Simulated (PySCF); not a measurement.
The calculation's input:

```
{"job": {"kind": "nmr", "xc": "PBE0", "basis": "pcSseg-1"}, "charge": 0, "multiplicity": 1}
C     -3.313811    -0.303778    -0.129765
C     -1.905112    -0.341560     0.461518
Si    -0.611218     0.505076    -0.635117
F     -0.551011    -0.272781    -2.059414
C      1.110937     0.275783     0.068369
C      2.199942    -0.311668    -0.429725
C      3.314215    -0.225890     0.560681
O      2.765325     0.465115     1.662281
C      1.469712     0.775585     1.413052
O      0.771462     1.361326     2.193254
H     -4.015116    -0.827314     0.517161
H     -3.656336     0.721243    -0.245239
H     -3.330218    -0.778388    -1.107941
H     -1.621140    -1.384822     0.624968
H     -1.911246     0.132441     1.443630
H     -0.877594     1.889468    -0.995797
H      2.314526    -0.787996    -1.384797
H      3.659839    -1.213317     0.888914
H      4.177039     0.330727     0.176835
```

Run with:

```sh
OMP_NUM_THREADS=1 python probes_run.py task.json out
```

Geometry: GFN2-xTB.

The calculation used PySCF 2.14.0, PBE0/pcSseg-1, SCF density, gas phase, non-relativistic.

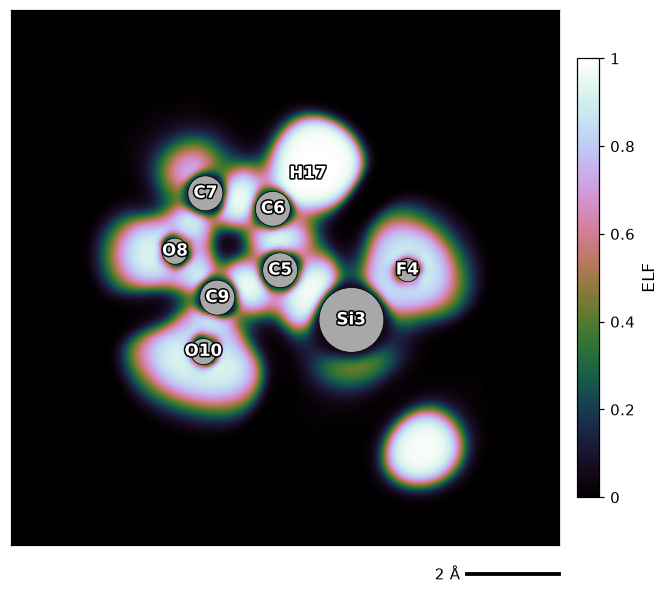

C₆H₉FO₂Si. ELF on the plane of atoms O8, C9 and O10. Grey discs cover the atomic cores.

### Describe what can be read from this map.

Atoms in the plane: Si, F, C, O and H.
C–O (1.20 Å): the ELF peaks at about 0.85 between the atoms; a multiple bond.
C–C (1.33 Å): the ELF peaks at about 0.90 between the atoms; a short, multiple covalent bond.
Si–F (1.62 Å): the ELF peaks at about 0.85 in the valence shell of F, 0.5 Å from its nucleus, and is about 0.50 at the midpoint.
C–Si (1.87 Å): the ELF peaks at about 1 between the atoms: localised, covalent bonding.
C–H (1.07 Å): the ELF climbs to about 1 towards the hydrogen, as it does in any bond to H: a covalent bond by its length.
The ELF also peaks beside O10, F4 and O8, away from the bonds: lone-pair regions.

Time and hardware: the PBE0/pcSseg-1 NMR shielding run behind this (19 atoms in its input) took 1.7 min of wall time on one thread of Arm Neoverse N1, with a peak memory of 1.1 GiB. The host was shared with other jobs, which can slow a run.
